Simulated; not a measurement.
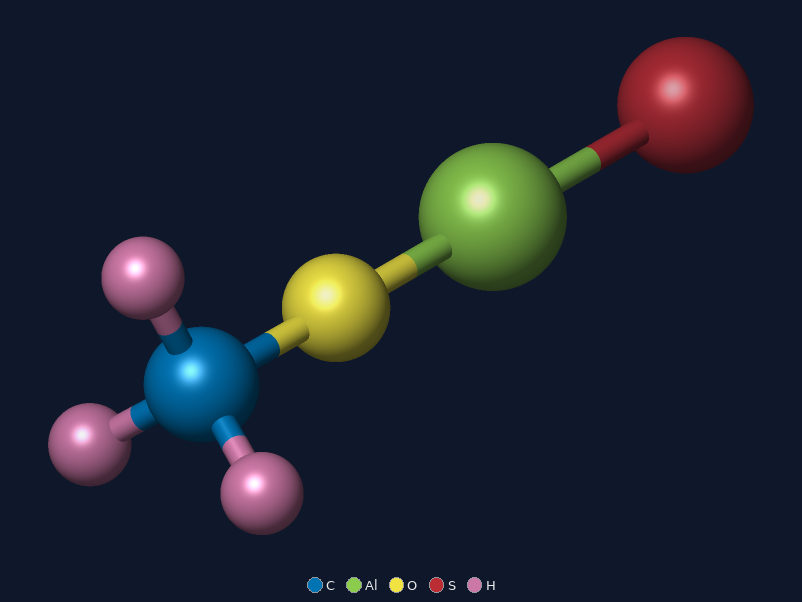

The computed structure is the end point of a PBE0-D4/def2-TZVP optimisation. No frequency run is at hand to confirm it as a minimum. Properties computed with RKS PBE-D4/def2-TZVPP.

Question: Estimate the dispersion correction.

Answer: −12.9 kJ/mol.

Timing: the PBE-D4/def2-TZVPP run behind this (7 atoms in its input) took 1.6 s (wall time) on 2 threads of Arm Neoverse V2. The host was shared, and the program was a development build.
